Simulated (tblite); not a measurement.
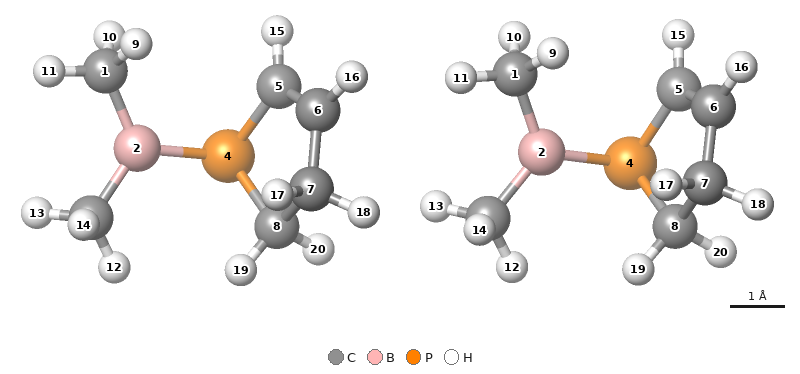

Two geometries of C$_{6}$H$_{12}$BP, drawn at one scale. One is the start of a relaxation, the other its converged end. The picture is a ball-and-stick view, seen face on.

Computed with GFN2-xTB geometry optimisation, gas phase (tblite). 

Q: Which one is relaxed?

A: The left one is the relaxed one. Over 93 geometry steps the energy falls by 4.36 kcal/mol. The atom that moves furthest after the best rigid fit is an H atom (0.42 Å). Largest moves by element: H 0.42 Å, C 0.28 Å, P 0.21 Å, B 0.11 Å. Some distances before and after: B–P 1.945 → 1.900 Å, B–C 1.608 → 1.577 Å, C–H 1.116 → 1.089 Å, C–P 1.839 → 1.817 Å. Among the angles between lasting bonds that change: B–P–C 96.3° → 103.9°, B–C–H 109.2° → 114.4°, B–P–C 96.0° → 101.2°.

Run time: the GFN2-xTB geometry optimisation behind this (20 atoms in its input) took 0.62 s of wall time on one thread of Arm Neoverse V2, with a peak memory of 0.18 GiB. The host was shared with other jobs.
